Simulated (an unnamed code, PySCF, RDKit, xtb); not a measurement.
**Which structure has the formula C2H2KLi?**

Given the formula C2H2KLi and nothing else, which arrangement of the atoms is the most stable in the gas at 298.15 K, and what are its properties?

Plan: many cheap relaxations first (GFN2-xTB), then density-functional screening, relaxation at BLYP-D3(BJ)/def2-SVP, vibrations and a final energy. The numbers are computed, not measured.

7 further runs of the same task are left out: 7 set aside as unsound or not needed.

## Step 1: Drawing up candidates

A program enumerates the bonding patterns with one Lewis structure each (two rings at most, one unusual centre or charged pair), with their diastereomers. O–O, O–halogen and N–halogen bonds and N–N–N chains are not drawn. That gives 15 candidates.

c024 [Li]/[CH]=[CH]/[K]; c108 [Li][C+]1[CH2][K-]1; c136 [Li][C][CH2][K]; c143 [K][C@@H]1[Li-][CH+]1; c170 [Li][CH2][C][K]; c215 [Li][K-][C+]=C; c298 [Li]/[CH]=[CH]\[K]; c457 C=[C+][Li-][K]; c493 [K][C+]1[Li-][CH2]1; c554 [Li][CH2][C][K] (triplet); c642 [Li][C][CH2][K] (triplet); c683 [Li][C@@H]1[CH+][K-]1; c771 [Li][C@H]([CH])[K] (triplet); c782 [Li][C@H]([CH])[K]; c831 [Li][C](=C)[K].

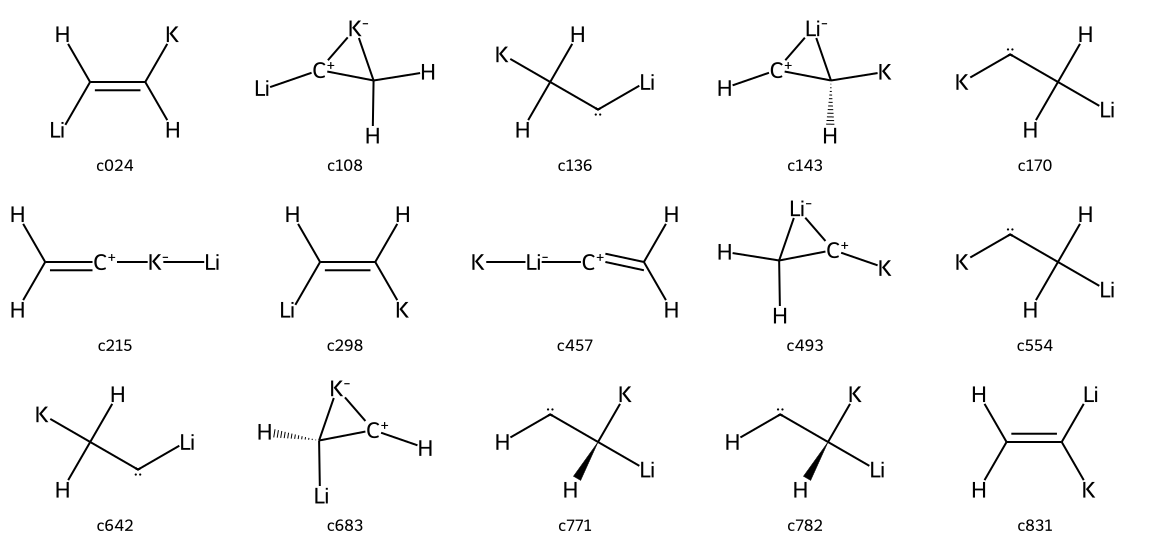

Structural formulas of the candidates.

Candidates are built by distance geometry, with a force field where one applies, in up to four conformers (letters a to d). 16 starts with atoms placed at random are added, to find patterns that the rules miss.

## Step 2: Search with GFN2-xTB

All 31 starts are relaxed the same way. One of them, c771a (enumerated, embedded by distance geometry and UFF), in full:

start.xyz

```xyz
6
c771a
C     -1.876236    -0.384117     0.170457
C     -1.257046    -0.415603     1.567348
K     -0.199663    -1.590386    -1.462679
Li    -2.136792     1.540509    -0.438975
H     -2.836080    -0.926817     0.169443
H     -1.100838    -1.453616     1.876210
```

Command:

```sh
$ xtb start.xyz --gfn 2 --opt --uhf 2
```

Standard output (excerpt; [...] marks lines left out):

```text
* xtb version 6.7.1
[...]
          :  # basis functions                  18          :
[...]
          :  # electrons                        12          :
[...]
          :  Hamiltonian                  GFN2-xTB          :
[...]
          :  net charge                          0          :
          :  unpaired electrons                  2          :
[...]
   *** convergence criteria satisfied after 28 iterations ***
[...]
   *** GEOMETRY OPTIMIZATION CONVERGED AFTER 22 ITERATIONS ***
[...]
   *** convergence criteria satisfied after 3 iterations ***
[...]
         ::                     SUMMARY                     ::
         :::::::::::::::::::::::::::::::::::::::::::::::::::::
         :: total energy              -5.614453894922 Eh    ::
         :: gradient norm              0.000724682304 Eh/a0 ::
         :: HOMO-LUMO gap              1.968716451927 eV    ::
         ::.................................................::
         :: SCC energy                -5.720135471956 Eh    ::
         :: -> isotropic ES            0.036139590862 Eh    ::
         :: -> anisotropic ES          0.003948088153 Eh    ::
         :: -> anisotropic XC          0.003092501438 Eh    ::
         :: -> dispersion             -0.002262437423 Eh    ::
         :: repulsion energy           0.105681577034 Eh    ::
         :: add. restraining           0.000000000000 Eh    ::
         :: total charge               0.000000000000 e     ::
         :::::::::::::::::::::::::::::::::::::::::::::::::::::
[...]
         7        1.0000           -0.2177236              -5.9246 (HOMO)
         8                         -0.1453746              -3.9558 (LUMO)
[...]
     #   Z          covCN         q      C6AA      α(0)
     1   6          2.674    -0.201    33.287     9.441
     2   6          2.676    -0.202    33.316     9.445
     3  19          0.978     0.293   166.289    41.452
     4   3          2.460     0.148    42.739    19.772
     5   1          0.924    -0.019     3.412     2.889
     6   1          0.924    -0.019     3.416     2.891
[...]
     #   Z sym  total        # sym  WBO       # sym  WBO       # sym  WBO
 ---------------------------------------------------------------------------
     1   6      3.713 --     2      2.287     5      0.930     4      0.413
     2   6      3.711 --     1      2.287     6      0.929     4      0.412
     3  19      0.562 --     4      0.454
     4   3      1.322 --     3      0.454     1      0.413     2      0.412
     5   1      0.994 --     1      0.930
     6   1      0.994 --     2      0.929
 ---------------------------------------------------------------------------
[...]
molecular dipole:
                 x           y           z       tot (Debye)
 q only:        1.511       0.100      -2.151
   full:        1.067       0.158      -1.513       4.723
molecular quadrupole (traceless):
[...]
          | TOTAL ENERGY               -5.614453894922 Eh   |
          | GRADIENT NORM               0.000724682304 Eh/α |
          | HOMO-LUMO GAP               1.968716451927 eV   |
           -------------------------------------------------
[...]
```

## Step 3: The minima found

30 of the 31 relaxations converged; 19 ended on a minimum already found. 11 distinct structures remain:

```csv
label,start,SMILES after,spin,energy (kcal/mol),note
c870,random,[CH]1[LiH]2[K][C]12 ‡,singlet,0.0,
c883,random,[H]1[K][C]2[CH][Li]12 ‡,singlet,0.1,
c107,random,[H]1[Li][C]2[CH][K]12 ‡,singlet,0.5,
c943,random,[H]1[Li][C]2[CH][K]12 ‡,singlet,0.6,
c631,random,[CH][C]1[Li][H][K]1 ‡,singlet,0.7,
c143a,drawn and random,[K][Li]1[CH][CH]1 ‡,singlet,24.1,bonds changed
c831a,drawn and random,[CH2][C][Li][K] ‡,singlet,41.2,bonds changed
c024a,drawn,[K][CH]1[Li][CH]1 ‡,singlet,47.2,
c554a,drawn,[CH2][C][Li][K] ‡,triplet,56.7,bonds changed
c771a,drawn,[K][Li]1[CH][CH]1 ‡,triplet,57.3,bonds changed
c494,random,[H][H].[Li]1[C]2[K][C]12 ‡,singlet,58.4,fell apart
```

‡ marks the bonded skeleton alone, with all bonds drawn single: no Lewis structure was assigned that passes a check against the bond lengths.

GFN2-xTB has no spin polarisation, so it can't rank spin states and is rough for open shells.

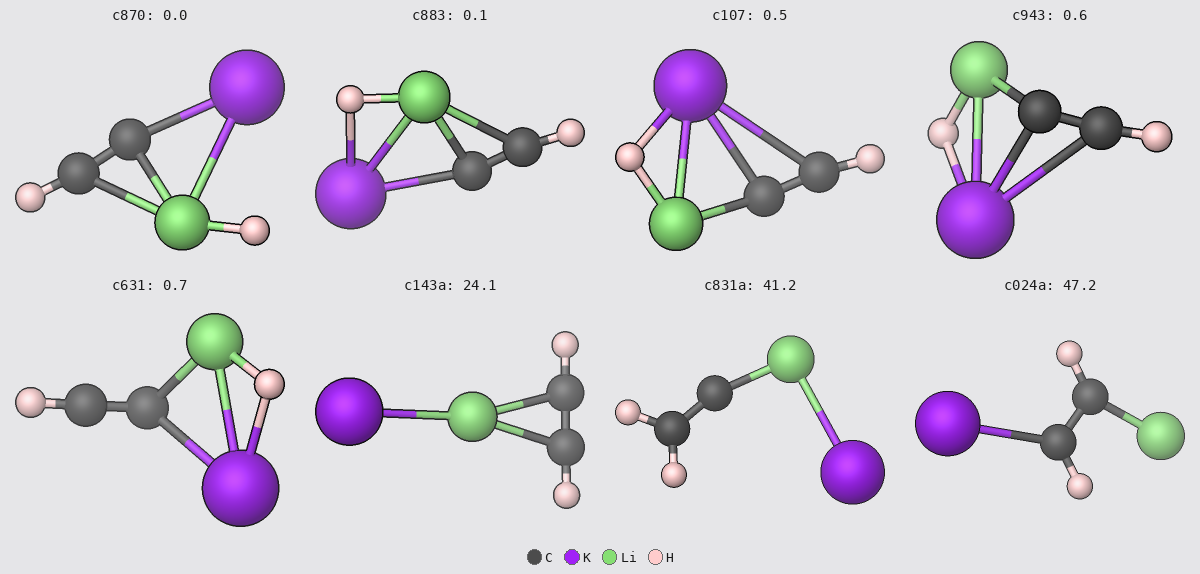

The 8 lowest minima that did not fall apart, with their GFN2-xTB energies in kcal/mol.

## Step 4: Screening with a density functional

A choice of the minima (the low ones first, few conformers of a pattern, up to a cap) and the lowest that fell apart get a single point at r2SCAN-D4/def2-SVP on the tight-binding geometry, and one at HF/STO-3G for comparison. The lowest singlets are also tried as triplets at the same geometry (label ending in t). The first, c870:

input.yaml

```yaml
basis:
  gaussian: {orbitals: def2-SVP}
crystal:
  periodic: [false, false, false]
  atoms:
    - {symbol: C, position_ang: [-0.896942, 0.008852, -0.049505]}
    - {symbol: C, position_ang: [-1.203730, -1.158491, 0.071885]}
    - {symbol: K, position_ang: [0.136962, 2.272215, -0.462635]}
    - {symbol: Li, position_ang: [0.989888, -0.665649, -0.782120]}
    - {symbol: H, position_ang: [-1.600967, -2.131771, 0.226776]}
    - {symbol: H, position_ang: [2.164578, 0.097554, -1.249380]}
hamiltonian: {xc: r2scan, dispersion: d4}
scf: {lower_state_search: off}
```

Command:

```sh
$ dft run input.yaml --threads 1 --pin off --max-ram 2610MiB --events-out events.jsonl --progress --plain --runs-dir runs
```

Standard output (excerpt; [...] marks lines left out):

```text
Warning: RAYON_NUM_THREADS=1 ignored (pool sized by the plan → 1); use --threads N
Functional definition: r2SCAN
  name "r2SCAN"
[...]
844 factors; their error is unknown
[...]
mean field -18627.61430414 eV, -684.5521994267 hartree, gradient 2.2e-6 eV, S^2 0.000000; 0 other end points of the search recorded, 0 dependent functions left out
reference -18627.61433279 eV, -684.5522004796 hartree; 18, 18 occupied and 53, 53 virtual orbitals, 844 factors
Total energy: -18627.63664845 eV, -684.5530205650 hartree
Checks for a lower state left out: stability, starts, cluster_reference, orbital_swaps, neighbouring_geometries, increment
```

Run time: 2.3 s. Hardware: 1 thread of Arm Neoverse V1, shared host.

Relative energies in kcal/mol, each column from its lowest structure that stays in one piece:

```csv
label,SMILES,spin,GFN2-xTB,HF/STO-3G,r2SCAN-D4/def2-SVP
c107,[H]1[Li][C]2[CH][K]12 ‡,singlet,0.5,4.4,0.0
c883,[H]1[K][C]2[CH][Li]12 ‡,singlet,0.1,0.7,0.1
c631,[CH][C]1[Li][H][K]1 ‡,singlet,0.7,8.6,1.0
c943,[H]1[Li][C]2[CH][K]12 ‡,singlet,0.6,6.9,1.5
c870,[CH]1[LiH]2[K][C]12 ‡,singlet,0.0,0.0,5.6
c554a,[CH2][C][Li][K] ‡,triplet,56.7,10.8,24.1
c494,[H][H].[Li]1[C]2[K][C]12 ‡,singlet,58.4,50.8,29.4
c771a,[K][Li]1[CH][CH]1 ‡,triplet,57.3,27.7,30.3
c143a,[K][Li]1[CH][CH]1 ‡,singlet,24.1,25.8,40.8
c107t,[H]1[Li][C]2[CH][K]12 ‡,triplet,–,–,100.2
c883t,[H]1[K][C]2[CH][Li]12 ‡,triplet,–,–,101.5
c631t,[CH][C]1[Li][H][K]1 ‡,triplet,–,–,101.8
```

‡ marks the bonded skeleton alone, with all bonds drawn single: no Lewis structure was assigned that passes a check against the bond lengths.

## Step 5: Refinement at BLYP-D3(BJ)/def2-SVP

5 candidates are relaxed at BLYP-D3(BJ)/def2-SVP (chosen among the lowest in one piece). The first, c107:

input.yaml

```yaml
crystal:
  periodic: [false, false, false]
  atoms:
    - {symbol: C, position_ang: [0.785414, -0.098866, -0.310780]}
    - {symbol: C, position_ang: [1.007396, 0.886848, -0.980952]}
    - {symbol: K, position_ang: [-1.894059, -0.249202, -0.556563]}
    - {symbol: Li, position_ang: [0.076907, -1.134681, 1.331305]}
    - {symbol: H, position_ang: [-1.584846, -1.181419, 1.294455]}
    - {symbol: H, position_ang: [1.366959, 1.719990, -1.543005]}
basis:
  gaussian:
    orbitals: def2-SVP
relax:
  f_tol: 0.003
hamiltonian:
  xc: {name: BLYP}
  dispersion: d3bj
scf:
  lower_state_search: off
```

Command:

```sh
$ dft run input.yaml --threads 1 --pin off --max-ram 2610MiB --events-out events.jsonl --progress --plain --runs-dir runs
```

Standard output (excerpt; [...] marks lines left out):

```text
Warning: RAYON_NUM_THREADS=1 ignored (pool sized by the plan → 1); use --threads N
[...]
Functional definition: BLYP
  name "BLYP"
[...]
844 factors; their error is unknown
[...]
mean field -18629.28175160 eV, -684.6134769905 hartree, gradient 4.6e-6 eV, S^2 0.000000; 0 other end points of the search recorded, 0 dependent functions left out
[...]
reference -18629.28215917 eV, -684.6134919685 hartree; 18, 18 occupied and 53, 53 virtual orbitals, 844 factors
relax step   1: F+E_penalty+E_count = -18629.54959602 eV  Δ(F+E_penalty+E_count) = +0.000e0 eV  max|allowed force component| = 2.769e0 eV/Å  Δτ_max = 0.0000 Å  (15 SCF iters, accepted)
[...]
relax step   3: F+E_penalty+E_count = -18629.89864325 eV  Δ(F+E_penalty+E_count) = -1.831e-2 eV  max|allowed force component| = 2.864e-1 eV/Å  Δτ_max = 0.1380 Å  (18 SCF iters, accepted)
[...]
relax step   9: F+E_penalty+E_count = -18629.93079440 eV  Δ(F+E_penalty+E_count) = -2.694e-6 eV  max|allowed force component| = 3.155e-4 eV/Å  Δτ_max = 0.0016 Å  (12 SCF iters, accepted)
Total energy: -18629.93120575 eV, -684.6373439903 hartree
Atom 0 at     0.772141     0.136010    -0.084349 Å, force    -0.000085     0.000283    -0.000234 eV/Å
Atom 1 at     1.085989     0.920450    -1.003258 Å, force    -0.000124     0.000015     0.000053 eV/Å
Atom 2 at    -2.001550    -0.064450    -0.615895 Å, force     0.000294     0.000121     0.000071 eV/Å
Atom 3 at     0.063911    -1.114025     1.322638 Å, force    -0.000104     0.000020     0.000036 eV/Å
Atom 4 at    -1.606931    -1.531996     1.385653 Å, force     0.000085    -0.000124    -0.000067 eV/Å
Atom 5 at     1.444211     1.596683    -1.770329 Å, force    -0.000066    -0.000316     0.000140 eV/Å
Dipole moment:    -0.778997     0.328931    -0.645296 e Å
Checks for a lower state left out: stability, starts, cluster_reference, orbital_swaps, neighbouring_geometries, increment
```

It took 16 s on 1 thread of Arm Neoverse V1, shared host.

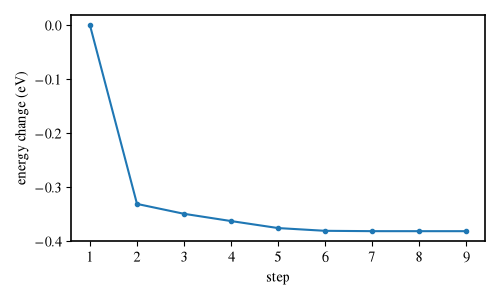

Energy along the run, all evaluated steps.

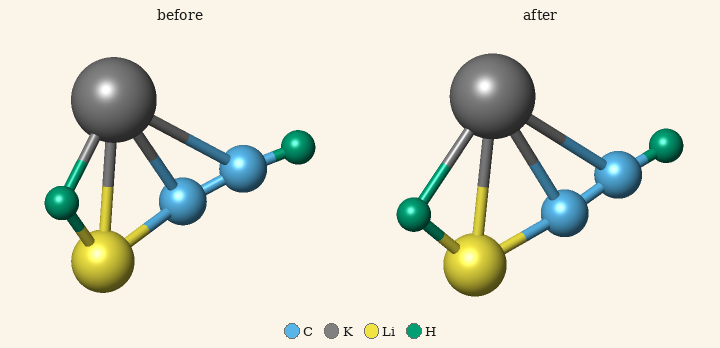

Before and after, at one scale.

After the run. Bond lengths: C1–C2 1.248 Å, C1–K3 2.831 Å, C1–Li4 2.011 Å, K3–H5 2.513 Å, Li4–H5 1.723 Å, C2–H6 1.084 Å. Angles: C2–C1–K3 98.8°, C2–C1–Li4 173.8°, K3–C1–Li4 75.1°, K3–H5–Li4 88.9°, C1–C2–H6 175.2°, C1–K3–H5 74.8°, C1–Li4–H5 121.2°.

## Step 6: Ranking at BLYP-D3(BJ)/def2-SVP

```csv
label,spin,r2SCAN-D4/def2-SVP (kcal/mol),"BLYP-D3(BJ)/def2-SVP, relaxed (kcal/mol)",time,note
c943,singlet,1.5,0.0,20 s,same minimum as c107
c107,singlet,0.0,0.0,16 s,rearranged to [CH][C]1[Li][H][K]1 ‡
c631,singlet,1.0,0.0,22 s,same minimum as c107
c883,singlet,0.1,3.4,14 s,
c870,singlet,5.6,3.4,20 s,same minimum as c883
```

‡ marks the bonded skeleton alone, with all bonds drawn single: no Lewis structure was assigned that passes a check against the bond lengths.

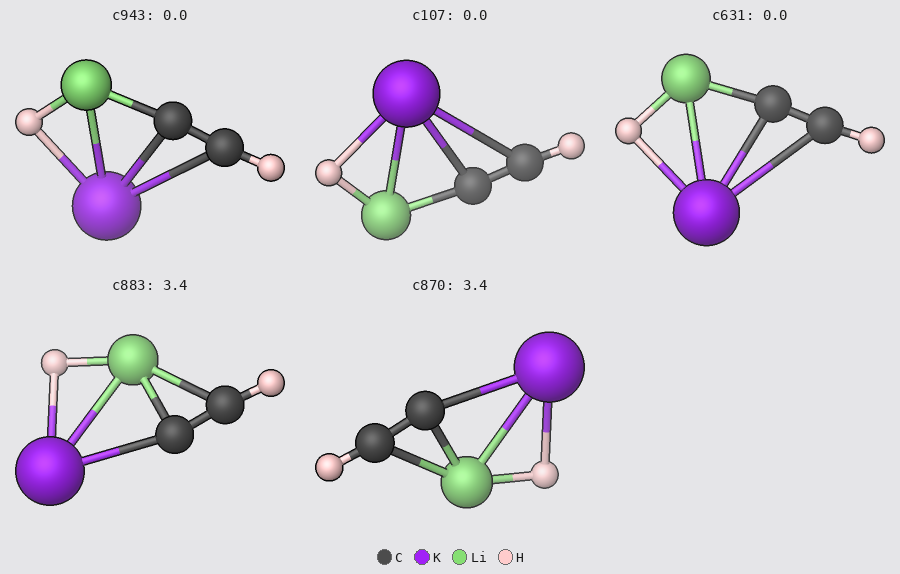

The relaxed structures, with energies at BLYP-D3(BJ)/def2-SVP in kcal/mol.

## Step 7: Vibrations and thermal terms

The lowest few in one piece go on as finalists. Harmonic vibrations at BLYP-D3(BJ)/def2-SVP test each finalist and give the zero-point energy and the thermal terms. The first, c107:

input.yaml

```yaml
basis:
  gaussian:
    orbitals: def2-SVP
crystal:
  periodic: [false, false, false]
  atoms:
    - {symbol: C, position_ang: [0.772141, 0.136010, -0.084349]}
    - {symbol: C, position_ang: [1.085989, 0.920450, -1.003258]}
    - {symbol: K, position_ang: [-2.001550, -0.064450, -0.615895]}
    - {symbol: Li, position_ang: [0.063911, -1.114025, 1.322638]}
    - {symbol: H, position_ang: [-1.606931, -1.531996, 1.385653]}
    - {symbol: H, position_ang: [1.444211, 1.596683, -1.770329]}
phonons: {}
hamiltonian:
  xc: {name: BLYP}
  dispersion: d3bj
scf:
  lower_state_search: off
```

Command:

```sh
$ dft run input.yaml --threads 1 --pin off --max-ram 2610MiB --events-out events.jsonl --progress --plain --runs-dir runs
```

Standard output (excerpt; [...] marks lines left out):

```text
Warning: RAYON_NUM_THREADS=1 ignored (pool sized by the plan → 1); use --threads N
[... 2 set-up lines as earlier in the session ...]
[...]
844 factors; their error is unknown
[...]
mean field -18629.66807989 eV, -684.6276742935 hartree, gradient 5.8e-6 eV, S^2 0.000000; 0 other end points of the search recorded, 0 dependent functions left out
[...]
reference -18629.66849116 eV, -684.6276894072 hartree; 18, 18 occupied and 53, 53 virtual orbitals, 844 factors
[...]
844 factors; their error is unknown
mean field -18629.66806821 eV, -684.6276738643 hartree, gradient 1.5e-6 eV, S^2 0.000000; 0 other end points of the search recorded, 0 dependent functions left out
[...]
reference -18629.66847958 eV, -684.6276889819 hartree; 18, 18 occupied and 53, 53 virtual orbitals, 844 factors
[...]
844 factors; their error is unknown
[...]
reference -18629.66844565 eV, -684.6276877347 hartree; 18, 18 occupied and 53, 53 virtual orbitals, 844 factors
Total energy: -18629.93121383 eV, -684.6373442874 hartree
Atom 0 at     0.772141     0.136010    -0.084349 Å, force    -0.000039     0.000291    -0.000232 eV/Å
Atom 1 at     1.085989     0.920450    -1.003258 Å, force    -0.000166    -0.000020     0.000085 eV/Å
Atom 2 at    -2.001550    -0.064450    -0.615895 Å, force     0.000286     0.000125     0.000065 eV/Å
Atom 3 at     0.063911    -1.114025     1.322638 Å, force    -0.000096     0.000045     0.000006 eV/Å
Atom 4 at    -1.606931    -1.531996     1.385653 Å, force     0.000087    -0.000119    -0.000073 eV/Å
Atom 5 at     1.444211     1.596683    -1.770329 Å, force    -0.000072    -0.000322     0.000148 eV/Å
Dipole moment:    -0.778996     0.328932    -0.645297 e Å
Vibrations: 115.73 143.42 216.63 313.18 393.93 509.64 652.23 668.64 707.14 1083.41 1926.76 3332.04 cm⁻¹, zero-point energy 0.623811 eV
Checks for a lower state left out: stability, starts, cluster_reference, orbital_swaps, neighbouring_geometries, increment
```

It took 52 s on 1 thread of Arm Neoverse V1, shared host.

## Step 8: Thermal terms of the finalists

At 298.15 K and 1 atm, ideal gas, rigid rotor and harmonic oscillator:

```csv
label,SMILES,spin,point group,lowest mode (cm⁻¹),zero-point (kcal/mol),G − E (kcal/mol)
c107,[CH][C]1[Li][H][K]1 ‡,singlet,Cs,116,14.4,-4.0
c883,[H]1[K][C]2[CH][Li]12 ‡,singlet,Cs,79,14.2,-4.4
```

‡ marks the bonded skeleton alone, with all bonds drawn single: no Lewis structure was assigned that passes a check against the bond lengths.

## Step 9: Last filter: a higher level

Each finalist gets a single point at CCSD(T)/def2-TZVPP.

c107, CCSD(T)/def2-TZVPP:

input.yaml

```yaml
crystal:
  periodic: [false, false, false]
  atoms:
    - symbol: C
      position_ang: [0.772141, 0.136010, -0.084349]
    - symbol: C
      position_ang: [1.085989, 0.920450, -1.003258]
    - symbol: K
      position_ang: [-2.001550, -0.064450, -0.615895]
    - symbol: Li
      position_ang: [0.063911, -1.114025, 1.322638]
    - symbol: H
      position_ang: [-1.606931, -1.531996, 1.385653]
    - symbol: H
      position_ang: [1.444211, 1.596683, -1.770329]
basis:
  gaussian:
    orbitals: def2-TZVPP
correlation:
  method: ccsd_t
  frozen_orbitals: {C: 1, Li: 0, K: 5, H: 0}
```

Command:

```sh
$ dft run input.yaml --threads 1 --pin off --max-ram 2610MiB --events-out events.jsonl --progress --plain --runs-dir runs
```

Standard output (excerpt; [...] marks lines left out):

```text
Warning: RAYON_NUM_THREADS=1 ignored (pool sized by the plan → 1); use --threads N
Functional definition: HF
  name "HF"
[...]
1003 factors; integrals over basis functions are off by at most 1.6e-3 eV
[...]
mean field -18598.64787768 eV, -683.4877028885 hartree, gradient 1.9e-6 eV, S^2 0.000000; 0 other end points of the search recorded, 0 dependent functions left out
7 core orbitals not correlated: weight in the atoms' cores, before any rotation towards them, 1.000 or more for the frozen orbitals, at most 0.000 for the correlated occupied ones
reference -18598.64787768 eV, -683.4877028885 hartree; 11, 11 occupied and 124, 124 virtual orbitals, 1003 factors
second order -14.46017060 eV of doubles, -0.00000000 eV of singles
cycle   1  -14.82831264 eV  change   -3.7e-1 eV  update   8.9e-2
[...]
cycle   9  -15.29888571 eV  change    3.5e-6 eV  update   2.2e-5
perturbative correction -0.57683459 eV, -0.0211982802 hartree
Total energy: -18614.52359798 eV, -684.0711248484 hartree
```

Wall time 30 s (1 thread of Arm Neoverse V1, shared host); peak memory 0.89 GiB.

## Step 10: c883 at CCSD(T)/def2-TZVPP

input.yaml

```yaml
crystal:
  periodic: [false, false, false]
  atoms:
    - symbol: C
      position_ang: [-0.524021, 0.348808, -0.461248]
    - symbol: C
      position_ang: [-1.543332, 0.579467, 0.227062]
    - symbol: K
      position_ang: [1.813153, -0.763194, -1.513526]
    - symbol: Li
      position_ang: [-0.169793, -1.303526, 0.719427]
    - symbol: H
      position_ang: [1.196019, -2.290390, 0.408748]
    - symbol: H
      position_ang: [-2.443136, 0.862965, 0.762527]
basis:
  gaussian: {orbitals: def2-TZVPP}
magnetization: {spin_polarized: false}
correlation: {method: ccsd_t, frozen_orbitals: {C: 1, Li: 0, K: 5, H: 0}}
```

Command:

```sh
$ dft run input.yaml --threads 1 --pin off --max-ram 2610MiB --events-out events.jsonl --progress --plain --runs-dir runs
```

Standard output (excerpt; [...] marks lines left out):

```text
Warning: RAYON_NUM_THREADS=1 ignored (pool sized by the plan → 1); use --threads N
[... 2 set-up lines as earlier in the session ...]
[...]
1003 factors; integrals over basis functions are off by at most 1.1e-3 eV
[...]
mean field -18598.50680990 eV, -683.4825187433 hartree, gradient 1.4e-6 eV, S^2 0.000000; 0 other end points of the search recorded, 0 dependent functions left out
7 core orbitals not correlated: weight in the atoms' cores, before any rotation towards them, 1.000 or more for the frozen orbitals, at most 0.000 for the correlated occupied ones
reference -18598.50680990 eV, -683.4825187433 hartree; 11, 11 occupied and 124, 124 virtual orbitals, 1003 factors
second order -14.47754378 eV of doubles, -0.00000000 eV of singles
cycle   1  -14.85191201 eV  change   -3.7e-1 eV  update   8.9e-2
[...]
cycle  10  -15.32189027 eV  change    1.4e-5 eV  update   1.1e-5
perturbative correction -0.58168612 eV, -0.0213765708 hartree
Total energy: -18614.41038630 eV, -684.0669643959 hartree
```

Run time: 31 s. Hardware: 1 thread of Arm Neoverse V1, shared host; peak memory 0.89 GiB.

(Continued in part 2 of 2.)
